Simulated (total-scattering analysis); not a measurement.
# Water and ammonia: G(r) peak by peak

Water and ammonia at 300 K, in a periodic box of 100 atoms; ab initio molecular dynamics, DFT, revPBE-D3(BJ), Gaussian and plane waves, DZVP-MOLOPT-SR basis, GTH potentials, 400 Ry, CSVR thermostat, no spin, fixed volume, run in CP2K. The density is 0.89 g/cm³. All curves are averages over 0.6 ps. That is long enough for bond lengths and angles, too short for slow changes of the network. It starts from the last frame of a classical run.

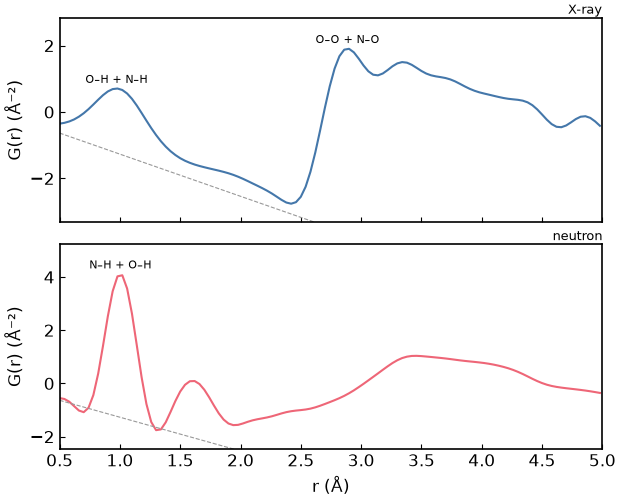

In the X-ray curve the peak at 0.97 Å comes mainly from O–H and N–H pairs together and that at 2.89 Å from O–O and N–O pairs together. In the neutron curve the peak at 1.00 Å comes mainly from N–H and O–H pairs together. X-rays bring out O–O (28 % of their weight at Q = 0, 3 % for neutrons), neutrons H–H (48 % against 5 %). Hydrogen is taken as deuterium. The dashed line is −4πρ₀r, with 0.1010 atoms per Å³, which an ideal G(r) follows below the shortest distance between atoms. The curves include the broadening of a measurement up to Q = 20 Å⁻¹ with a Lorch window.

Values given without a source come from calculations.

Measured cost: 72 min on 8 MPI ranks of Arm Neoverse V1, shared host (CP2K, dynamics, revPBE-D3(BJ), H7NO2, 100 atoms, basis DZVP).
